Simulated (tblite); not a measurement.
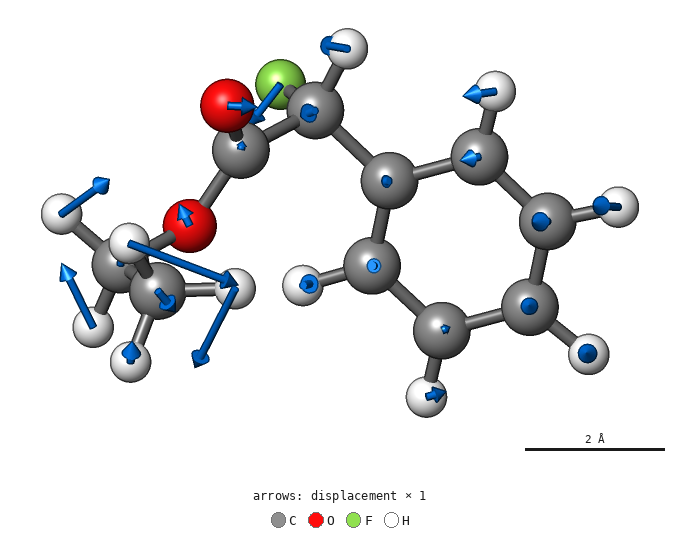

This is a relaxation of C10H11FO2. The starting structure is drawn; blue arrows show the displacements, at their true length. The two geometries are superimposed by the best rigid fit.

A ball-and-stick model, seen at a tilt.

Theory: GFN2-xTB geometry optimisation, gas phase in tblite. 

> Which element moves most?

Hydrogen: up to 1.81 Å, against 0.83 Å for fluorine.

> What did the optimiser do to the structure, and how much energy did it gain?

After 138 geometry steps the energy has fallen by 20.0 kcal/mol. The atom that moves furthest after the best rigid fit is an H atom (1.81 Å). By element the largest moves are H 1.81 Å, F 0.83 Å, C 0.52 Å, O 0.45 Å. Some distances before and after: C–O 1.266 → 1.203 Å, C–H 1.122 → 1.086 Å, C–O 1.354 → 1.322 Å, C–O 1.402 → 1.430 Å. Bond angles that change, for instance: O–C–C 124.6° → 111.3°, C–O–C 125.9° → 117.1°, O–C–C 115.0° → 122.7°. Among other motions, torsion angles change about C–C by about 45°, C–C by about 35°, C–C by about 35°.

Run time: the GFN2-xTB geometry optimisation behind this (24 atoms in its input) took 0.89 s of wall time on 2 threads of AMD EPYC 9R45, with a peak memory of 0.18 GiB. The host was shared, so the time is rough.
